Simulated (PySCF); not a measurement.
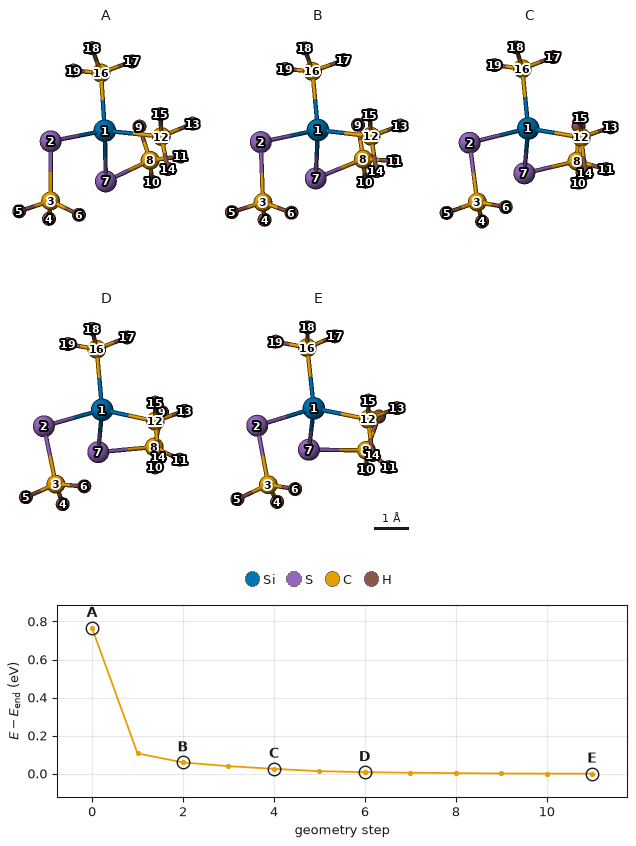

Frames of a relaxation of C₄H₁₂S₂Si, marked on the history of the run. The picture is a ball-and-stick view, seen from a free direction.

The start comes from GFN2-xTB. Its atoms were then displaced at random by about 0.03 Å.

Level of theory: PBE0-D3(BJ)/def2-SVP geometry optimisation, gas phase (PySCF 2.14.0, density-fitted response routines). 

What happens along the run?

Answer. The largest moves after the best rigid fit, 0.88 Å, are those of H9 and H11. By element the largest moves are H 0.88 Å, S 0.61 Å, C 0.33 Å, Si 0.20 Å. Among the contacts that change: Si1–C12 1.997 → 1.876 Å, C3–H4 1.199 → 1.099 Å, C8–H10 1.015 → 1.099 Å, C12–H13 1.162 → 1.101 Å. Among the angles between lasting bonds that change: H10–C8–H11 115.9° → 108.6°, S7–C8–H9 105.2° → 111.9°, H13–C12–H15 101.8° → 108.1°. Among other motions, groups turn about Si1–S7 by about 35°, Si1–S2 by about 20°. The energy falls by 0.766 eV in 11 geometry steps. From step 0 to 2: H9 moves most (0.21 Å), energy −0.706 eV. From step 2 to 4: H atoms move most (0.26 Å), energy −0.034 eV. From step 4 to 6: H atoms move most (0.26 Å), energy −0.018 eV. From step 6 to 11: H11 moves most (0.26 Å), energy −0.008 eV.

Run time: the PBE0-D3(BJ)/def2-SVP geometry optimisation behind this (19 atoms in its input) took 6 min of wall time on one thread of AMD EPYC, with a peak memory of 0.73 GiB. The host was shared with other jobs.
